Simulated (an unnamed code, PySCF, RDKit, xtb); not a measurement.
# Which structure has the formula C2H2N−?, part 2 of 2

Given the formula C2H2N− (charge -1) and nothing else, which arrangement of the atoms is the most stable in the gas at 298.15 K, and what are its properties?

xtb, the unnamed code and PySCF; isolated molecules. Earlier steps stand in the parts before.

### 12 Density, orbitals and dipole (PBE0/def2-TZVPD)

File input.yaml:

```yaml
crystal:
  periodic: [false, false, false]
  atoms:
    - symbol: C
      position_ang: [-1.641215, 1.287333, -0.880692]
    - symbol: C
      position_ang: [-0.284854, 1.022525, -0.698225]
    - symbol: "N"
      position_ang: [0.858690, 0.742586, -0.568189]
    - symbol: H
      position_ang: [-1.891579, 2.040655, -1.637020]
    - symbol: H
      position_ang: [-2.252024, 1.341924, 0.028230]
basis:
  gaussian:
    orbitals: def2-TZVPD
output:
  forces: true
  orbitals: {seedname: orbitals}
hamiltonian:
  xc: {name: PBE0}
total_charge: -1
```

Command:

```
$ dft run input.yaml --threads 1 --pin off --max-ram 2610MiB --events-out events.jsonl --progress --plain --runs-dir runs
```

The program printed (excerpt; [...] marks lines left out):

```text
Warning: RAYON_NUM_THREADS=1 ignored (pool sized by the plan → 1); use --threads N
Functional definition: PBE0
  name "PBE0"
[...]
629 factors; their error is unknown
[...]
mean field -3592.82756269 eV, -132.0339776228 hartree, gradient 6.6e-5 eV, S^2 0.000000; 0 other end points of the search recorded, 0 dependent functions left out
[...]
reference -3592.82759099 eV, -132.0339786628 hartree; 11, 11 occupied and 118, 118 virtual orbitals, 629 factors
Total energy: -3592.82759099 eV, -132.0339786628 hartree
Atom 0 at    -1.641215     1.287333    -0.880692 Å, force     0.146557     0.144777     0.092475 eV/Å
Atom 1 at    -0.284854     1.022525    -0.698225 Å, force     0.381677    -0.089517     0.044974 eV/Å
Atom 2 at     0.858690     0.742586    -0.568189 Å, force    -0.800959     0.185306    -0.095557 eV/Å
Atom 3 at    -1.891579     2.040655    -1.637020 Å, force     0.092476    -0.205352     0.181793 eV/Å
Atom 4 at    -2.252024     1.341924     0.028230 Å, force     0.180249    -0.035213    -0.223684 eV/Å
Dipole moment:    -0.218047     0.235916     0.051797 e Å
```

Wall time 4.5 s (1 thread of Intel Xeon at 2.50GHz (Skylake/Cascade Lake), shared host).

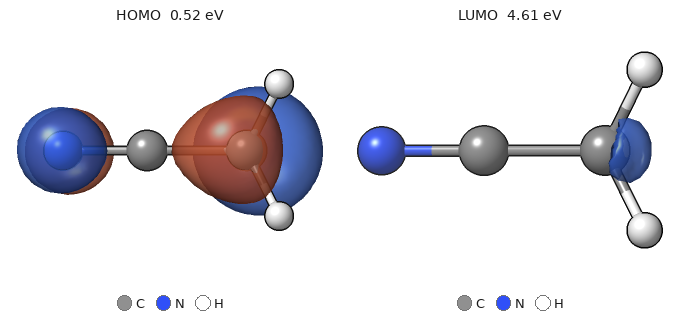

Frontier orbitals of this run, surfaces at ±0.2 Å^-3/2.

### 13 Frequencies after a tight-binding relaxation (GFN2-xTB)

File start.xyz:

```xyz
5
c257a
C     -1.641215     1.287333    -0.880692
C     -0.284854     1.022525    -0.698225
N      0.858690     0.742586    -0.568189
H     -1.891579     2.040655    -1.637020
H     -2.252024     1.341924     0.028230
```

Command:

```
$ xtb start.xyz --gfn 2 --ohess tight --chrg -1
```

The program printed (excerpt; [...] marks lines left out):

```text
* xtb version 6.7.1
[...]
          :  # basis functions                  14          :
[...]
          :  # electrons                        16          :
[...]
          :  Hamiltonian                  GFN2-xTB          :
[...]
          :  net charge                         -1          :
          :  unpaired electrons                  0          :
[...]
   *** convergence criteria satisfied after 11 iterations ***
[...]
   *** GEOMETRY OPTIMIZATION CONVERGED AFTER 9 ITERATIONS ***
[...]
   *** convergence criteria satisfied after 3 iterations ***
[...]
         ::                     SUMMARY                     ::
         :::::::::::::::::::::::::::::::::::::::::::::::::::::
         :: total energy              -8.322056221026 Eh    ::
         :: gradient norm              0.000057322390 Eh/a0 ::
         :: HOMO-LUMO gap              3.711782177060 eV    ::
         ::.................................................::
         :: SCC energy                -8.480005768483 Eh    ::
         :: -> isotropic ES            0.161487411948 Eh    ::
         :: -> anisotropic ES          0.013152259408 Eh    ::
         :: -> anisotropic XC          0.012556015528 Eh    ::
         :: -> dispersion             -0.002215156909 Eh    ::
         :: repulsion energy           0.157949547457 Eh    ::
         :: add. restraining           0.000000000000 Eh    ::
         :: total charge              -1.000000000000 e     ::
         :::::::::::::::::::::::::::::::::::::::::::::::::::::
[...]
         8        2.0000           -0.0597946              -1.6271 (HOMO)
         9                          0.0766109               2.0847 (LUMO)
[...]
     #   Z          covCN         q      C6AA      α(0)
     1   6 C        2.830    -0.260    35.074     9.705
     2   6 C        1.891     0.046    29.952     8.839
     3   7 N        0.911    -0.573    35.640     8.634
     4   1 H        0.925    -0.106     5.793     3.764
     5   1 H        0.925    -0.106     5.793     3.764
[...]
          | TOTAL ENERGY               -8.322056221028 Eh   |
          | TOTAL ENTHALPY             -8.287812660619 Eh   |
          | TOTAL FREE ENERGY          -8.316241857083 Eh   |
          | GRADIENT NORM               0.000057670698 Eh/α |
[...]
```

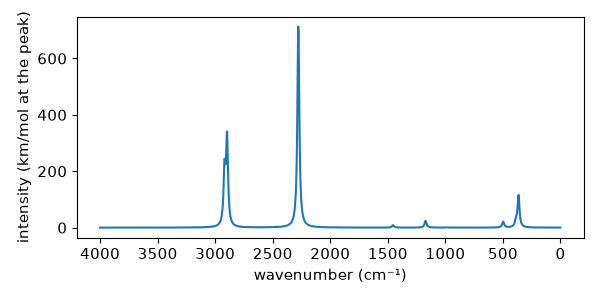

Harmonic infrared spectrum, unscaled, lines broadened by 10 cm⁻¹.

### 14 Electronic excitations (TD-PBE0/def2-SVPD)

An in-house driver calls PySCF's response routines at TD-PBE0/def2-SVPD; it has no typed input.

The program printed:

```text
coarse grid: 4480 points
cycle   1  E = -131.7984062151  dE =  1.913e-01  |g| = 4.903e-01  |ddm| = 2.661e+00
cycle   2  E = -131.7267400798  dE =  7.167e-02  |g| = 7.628e-01  |ddm| = 2.280e+00
cycle   3  E = -131.8623617381  dE = -1.356e-01  |g| = 1.955e-01  |ddm| = 1.266e+00
cycle   4  E = -131.8718279060  dE = -9.466e-03  |g| = 2.180e-02  |ddm| = 2.474e-01
cycle   5  E = -131.8719169273  dE = -8.902e-05  |g| = 1.060e-02  |ddm| = 4.022e-02
cycle   6  E = -131.8719462498  dE = -2.932e-05  |g| = 1.386e-03  |ddm| = 1.402e-02
cycle   7  E = -131.8719468697  dE = -6.199e-07  |g| = 2.034e-04  |ddm| = 3.206e-03
final grid: 44152 points
cycle   8  E = -131.8889935413  dE = -6.329e-06  |g| = 3.886e-03  |ddm| = 3.226e-02
cycle   9  E = -131.8889924873  dE =  1.054e-06  |g| = 4.515e-03  |ddm| = 1.367e-02
cycle  10  E = -131.8889976632  dE = -5.176e-06  |g| = 9.740e-04  |ddm| = 7.271e-03
cycle  11  E = -131.8889978761  dE = -2.129e-07  |g| = 1.126e-04  |ddm| = 1.058e-03
cycle  12  E = -131.8889978787  dE = -2.631e-09  |g| = 5.885e-05  |ddm| = 2.042e-04
cycle  13  E = -131.8889978797  dE = -9.746e-10  |g| = 4.201e-06  |ddm| = 9.188e-05
converged SCF energy = -131.8889978797

Static polarisability (au): isotropic 42.706, principal 32.224 35.193 60.700

Singlet excitations
state   eV       nm        f      main configurations
  1   3.5453    349.7   0.02961   H->L 1.00
  2   4.3477    285.2   0.00058   H->L+1 0.98
  3   4.9436    250.8   0.01150   H->L+2 0.99
  4   6.3802    194.3   0.00230   H->L+4 0.97
  5   6.5288    189.9   0.25408   H->L+3 0.86, H-1->L+1 0.10
  6   7.0145    176.8   0.00003   H-1->L 0.98
  7   7.0312    176.3   0.00475   H->L+5 0.98
  8   8.0316    154.4   0.03583   H-2->L 0.95

Triplet excitations (Tamm-Dancoff, eV): 3.3249 4.0532 4.8439
```

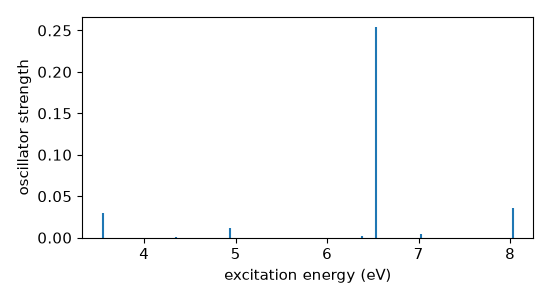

Vertical excitations as sticks.

The roots found:

```tsv
excited state	energy (eV)	strength
1	3.545	0.0296
2	4.348	0.0006
3	4.944	0.0115
4	6.380	0.0023
5	6.529	0.2541
6	7.014	0.0000
7	7.031	0.0047
8	8.032	0.0358
```

### 15 NMR shieldings (GIAO PBE0/pcSseg-1)

An in-house driver calls PySCF's response routines at GIAO PBE0/pcSseg-1; it has no typed input.

The program printed:

```text
coarse grid: 4480 points
cycle   1  E = -131.8726365190  dE =  2.147e-01  |g| = 5.096e-01  |ddm| = 2.078e+00
cycle   2  E = -131.8148786459  dE =  5.776e-02  |g| = 7.477e-01  |ddm| = 1.560e+00
cycle   3  E = -131.9351977024  dE = -1.203e-01  |g| = 2.129e-01  |ddm| = 9.122e-01
cycle   4  E = -131.9460027148  dE = -1.081e-02  |g| = 2.492e-02  |ddm| = 1.741e-01
cycle   5  E = -131.9461067117  dE = -1.040e-04  |g| = 1.355e-02  |ddm| = 3.347e-02
cycle   6  E = -131.9461531636  dE = -4.645e-05  |g| = 1.324e-03  |ddm| = 1.229e-02
cycle   7  E = -131.9461536798  dE = -5.163e-07  |g| = 1.883e-04  |ddm| = 2.170e-03
final grid: 44152 points
cycle   8  E = -131.9635658700  dE = -7.438e-06  |g| = 3.939e-03  |ddm| = 1.293e-02
cycle   9  E = -131.9635657741  dE =  9.589e-08  |g| = 4.115e-03  |ddm| = 8.983e-03
cycle  10  E = -131.9635697799  dE = -4.006e-06  |g| = 8.192e-04  |ddm| = 4.434e-03
cycle  11  E = -131.9635699224  dE = -1.424e-07  |g| = 1.359e-04  |ddm| = 6.253e-04
cycle  12  E = -131.9635699260  dE = -3.632e-09  |g| = 6.291e-05  |ddm| = 1.723e-04
cycle  13  E = -131.9635699271  dE = -1.057e-09  |g| = 3.398e-06  |ddm| = 6.313e-05
cycle  14  E = -131.9635699271  dE = -4.064e-12  |g| = 7.716e-07  |ddm| = 9.297e-06
converged SCF energy = -131.9635699271

GIAO shielding tensors (ppm)
atom      isotropic    diamagn.    paramagn.     s11        s22        s33       span
  0 C      200.450     254.131     -53.681    176.518    192.274    232.559     56.041
  1 C       37.270     257.013    -219.743    -81.009    -69.089    261.907    342.916
  2 N       -6.990     346.609    -353.599   -191.714     -5.914    176.658    368.372
  3 H       32.239      30.072       2.168     27.353     31.690     37.676     10.323
  4 H       32.239      32.419      -0.180     27.353     31.690     37.676     10.323
```

Isotropic shieldings (absolute, not shifts):

```tsv
atoms	shielding (ppm)
C1	200.5
C2	37.3
N3	-7.0
H4	32.24
H5	32.24
```

### 16 One electron fewer at the same geometry (PBE0/def2-TZVPD)

File input.yaml:

```yaml
crystal:
  periodic: [false, false, false]
  atoms:
    - {symbol: C, position_ang: [-1.641215, 1.287333, -0.880692]}
    - {symbol: C, position_ang: [-0.284854, 1.022525, -0.698225]}
    - {symbol: "N", position_ang: [0.858690, 0.742586, -0.568189]}
    - {symbol: H, position_ang: [-1.891579, 2.040655, -1.637020]}
    - {symbol: H, position_ang: [-2.252024, 1.341924, 0.028230]}
basis:
  gaussian:
    orbitals: def2-TZVPD
magnetization:
  spin_polarized: true
  initial_magnetization: 1
hamiltonian:
  xc: {name: PBE0}
```

Command:

```
$ dft run input.yaml --threads 1 --pin off --max-ram 2610MiB --events-out events.jsonl --progress --plain --runs-dir runs
```

The program printed:

```text
Warning: RAYON_NUM_THREADS=1 ignored (pool sized by the plan → 1); use --threads N
[... 2 set-up lines as earlier in the session ...]
  parameter a = 0.25
  parameter kappa = 0.804
  parameter beta = 0.06672455060314922
  exchange = (1 - a)*pbe_x(kappa = kappa, mu = beta*pi^2/3) + a*exact_x
  correlation = pbe_c(beta = beta)
629 factors; their error is unknown
mean field evaluation 1: about -3587.7679 eV, gradient 2.8e1 eV
mean field evaluation 2: about -3585.5555 eV, gradient 3.5e1 eV
mean field evaluation 4: about -3591.2365 eV, gradient 1.2e0 eV
mean field evaluation 8: about -3591.2513 eV, gradient 1.2e-1 eV
mean field evaluation 16: about -3591.2541 eV, gradient 3.0e-4 eV
mean field -3591.25408971 eV, -131.9761535574 hartree, gradient 5.0e-5 eV, S^2 0.774918; 0 other end points of the search recorded, 0 dependent functions left out
reference -3591.25411628 eV, -131.9761545337 hartree; 11, 10 occupied and 118, 119 virtual orbitals, 629 factors
Total energy: -3591.25411628 eV, -131.9761545337 hartree
```

Run time: 6 s. Hardware: 1 thread of Intel Xeon at 2.50GHz (Skylake/Cascade Lake), shared host.

Difference from the parent: 1.57 eV.

### 17 The triplet at the same geometry (PBE0/def2-TZVPD)

File input.yaml:

```yaml
crystal:
  periodic: [false, false, false]
  atoms:
    - symbol: C
      position_ang: [-1.641215, 1.287333, -0.880692]
    - symbol: C
      position_ang: [-0.284854, 1.022525, -0.698225]
    - symbol: "N"
      position_ang: [0.858690, 0.742586, -0.568189]
    - symbol: H
      position_ang: [-1.891579, 2.040655, -1.637020]
    - symbol: H
      position_ang: [-2.252024, 1.341924, 0.028230]
basis:
  gaussian:
    orbitals: def2-TZVPD
hamiltonian:
  xc: pbe0
magnetization:
  spin_polarized: true
  initial_magnetization: 2
total_charge: -1
```

Command:

```
$ dft run input.yaml --threads 1 --pin off --max-ram 2610MiB --events-out events.jsonl --progress --plain --runs-dir runs
```

The program printed (excerpt; [...] marks lines left out):

```text
Warning: RAYON_NUM_THREADS=1 ignored (pool sized by the plan → 1); use --threads N
[... 7 set-up lines as earlier in the session ...]
629 factors; their error is unknown
mean field evaluation 1: about -3589.1706 eV, gradient 1.3e1 eV
mean field evaluation 2: about -3589.0912 eV, gradient 1.6e1 eV
mean field evaluation 4: about -3590.1316 eV, gradient 3.5e0 eV
mean field evaluation 8: about -3590.1950 eV, gradient 7.0e-2 eV
mean field evaluation 16: about -3590.1838 eV, gradient 8.1e-3 eV
a density is far from that of the atoms, so the factors are made again for it
899 factors; integrals over basis functions are off by at most 8.8e-4 eV
mean field -3590.18382024 eV, -131.9368218798 hartree, gradient 3.6e-5 eV, S^2 2.021153; 0 other end points of the search recorded, 0 dependent functions left out
reference -3590.18384945 eV, -131.9368229531 hartree; 12, 10 occupied and 117, 119 virtual orbitals, 899 factors
Total energy: -3590.18384945 eV, -131.9368229531 hartree
```

It took 14 s on 1 thread of Intel Xeon at 2.50GHz (Skylake/Cascade Lake), shared host.

It lies 2.64 eV above the singlet.

### 18 Stability of the closed-shell solution (PBE0/def2-SVP)

Changes to start.xyz since step 13:

```diff
@@ -1,3 +1,3 @@
 5
-c257a
+C2H2N
 C     -1.641215     1.287333    -0.880692
```

File job.py:

```python
from pyscf import gto, dft

mol = gto.Mole()
mol.atom = 'start.xyz'
mol.max_memory = 1860
mol.verbose = 3
mol.charge = -1
mol.basis = 'def2-svp'
mol.build()

calc0 = dft.RKS(mol)
calc0.xc = 'pbe0'
calc0 = calc0.density_fit(auxbasis='def2-universal-jkfit')
calc0.grids.level = 3
calc0.max_cycle = 100
calc0.kernel()
if not calc0.converged:
    calc0 = calc0.newton().run(calc0.mo_coeff, calc0.mo_occ)

energy = calc0.e_tot
print('E = %.10f Eh' % energy)
mo_i, mo_e, stable_i, stable_e = calc0.stability(internal=True, external=True, return_status=True)
print('stable: internal', stable_i, 'external', stable_e)
```

Command:

```
$ OMP_NUM_THREADS=1 python job.py
```

The program printed:

```text
converged SCF energy = -131.870047293627
E = -131.8700472936 Eh
<class 'pyscf.df.df_jk.DFRKS'> wavefunction is stable in the internal stability analysis
<class 'pyscf.df.df_jk.DFRKS'> wavefunction is stable in the real -> complex stability analysis
<class 'pyscf.df.df_jk.DFRKS'> wavefunction is stable in the RHF/RKS -> UHF/UKS stability analysis
stable: internal True external True
```

### 19 Summary of results

This closing draws on all 2 parts.

| quantity | value |
| --- | --- |
| lowest structure found | C=C=[N-], singlet, Cs |
| next finalist | C#C[NH-], singlet, 28.5 kcal/mol higher in G |
| share at equilibrium, among the finalists | 100.0 % |
| funnel | 25 starts, 9 minima at GFN2-xTB, 7 screening runs, 3 relaxed, 3 ranked |
| harmonic wavenumbers, lowest and highest (B3LYP-D3(BJ)/def2-SVPD) | 404 and 3141 cm⁻¹ |
| rotational constants, same geometry | 8.921, 0.3374, 0.3274 cm⁻¹ |
| HOMO energy (PBE0/def2-TZVPD) | 0.52 eV |
| LUMO energy (PBE0/def2-TZVPD) | 4.61 eV |
| HOMO–LUMO gap (to an unbound level, set by the basis) (PBE0/def2-TZVPD) | 4.09 eV |
| lowest excitation (TD-PBE0/def2-SVPD) | 3.55 eV (f = 0.030) |
| strongest of the states computed, same level | 6.53 eV (f = 0.254) |
| lowest triplet excitation, same level, Tamm-Dancoff | 3.32 eV |
| vertical detachment energy | 1.57 eV |
| vertical triplet less singlet | +2.64 eV |

In words: The search ends on `C=C=[N-]`. The margin of 28.5 kcal/mol over the next finalist is beyond the usual error of the last level; it says nothing of structures that weren't ranked. GFN2-xTB, HF/STO-3G, r2SCAN-D4/def2-SVPD, B3LYP-D3(BJ)/def2-SVPD, HF/def2-TZVPPD and MP2/def2-TZVPPD already put its bonding pattern lowest among the structures in one piece. In an anion, excitations above the detachment energy lie in the continuum and hang on the basis, so they needn't be bound states. The search is not exhaustive (a finite list of starts, one conformer a finalist), so a lower isomer can't be ruled out.
